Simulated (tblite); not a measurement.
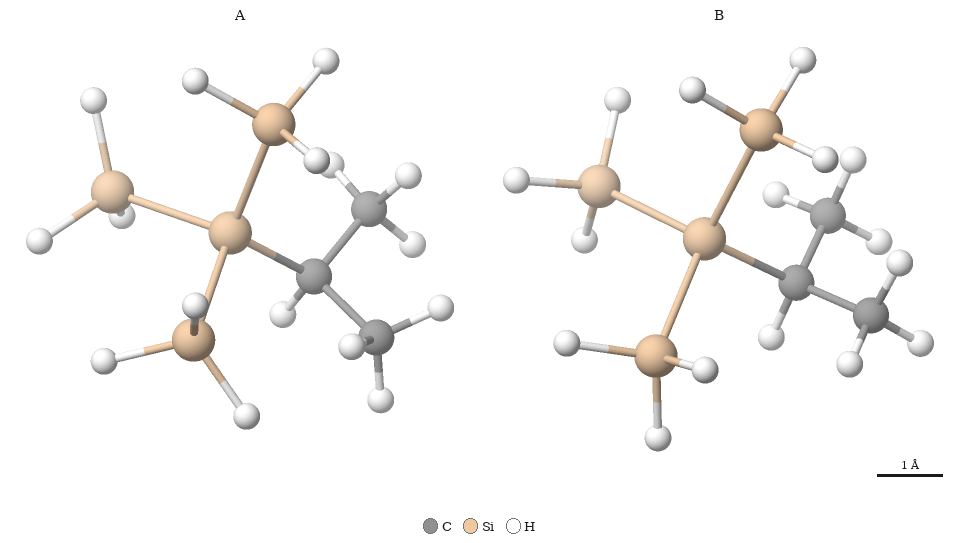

Two geometries of C$_{3}$H$_{16}$Si$_{4}$, drawn at one scale. One is the start of a relaxation, the other its converged end. The picture is a ball-and-stick view, seen at a tilt.

Method: GFN2-xTB geometry optimisation, gas phase (tblite 0.8.0). 

Which one is relaxed?

Structure B is the relaxed one. Over 189 geometry steps the energy falls by 1.009 eV. The atom that moves furthest after the best rigid fit is an H atom (1.30 Å). By element the largest moves are H 1.30 Å, C 0.49 Å, Si 0.36 Å. Near-neighbour distances that change, for instance: Si–Si 2.216 → 2.343 Å, Si–Si 2.246 → 2.344 Å, C–Si 1.844 → 1.941 Å, C–H 1.118 → 1.090 Å. Among the angles between lasting bonds that change: H–Si–H 114.1° → 105.7°, C–Si–Si 113.8° → 106.5°, H–Si–H 112.7° → 105.5°. Among other motions, groups turn about C–C by about 50°, Si–Si by about 40°, Si–Si by about 35°.

The GFN2-xTB geometry optimisation behind this (23 atoms in its input) took 3.8 s of wall time on one thread of Arm Neoverse N1, with a peak memory of 0.18 GiB. The host was shared with other jobs, which can slow a run.
